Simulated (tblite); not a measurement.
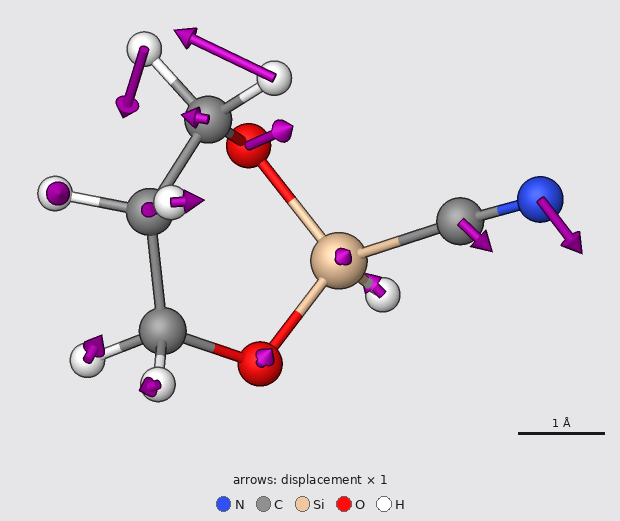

This is a relaxation of C$_{4}$H$_{7}$NO$_{2}$Si. The starting structure is drawn; purple arrows show the displacements, at their true length. The two geometries are superimposed by the best rigid fit.

A ball-and-stick model, seen at a tilt.

Computed with GFN2-xTB geometry optimisation, gas phase in tblite. 

Which element moves most?

Answer. Hydrogen: up to 1.34 Å, against 0.92 Å for oxygen.

What did the optimiser do to the structure, and how much energy did it gain?

Answer. The largest move after the best rigid fit is that of an H atom, 1.34 Å. Largest moves by element: H 1.34 Å, O 0.92 Å, N 0.84 Å, C 0.53 Å, Si 0.27 Å. Near-neighbour distances that change, for instance: O–Si 1.727 → 1.627 Å, C–Si 2.889 → 2.983 Å, C–C 1.461 → 1.525 Å, C–Si 1.818 → 1.864 Å. Among the angles between lasting bonds that change: Si–O–C 105.0° → 121.6°, C–C–C 120.8° → 110.9°, C–C–O 119.3° → 112.2°. Among other motions, torsion angles change about C–O by about 90°, C–C by about 75°, O–Si by about 75°. After 112 geometry steps the energy has fallen by 26.2 kcal/mol.

Time and hardware: the GFN2-xTB geometry optimisation behind this (15 atoms in its input) took 1.2 s (wall time) on one thread of Arm Neoverse N1, with a peak memory of 0.18 GiB. The host was shared, so the time is rough.
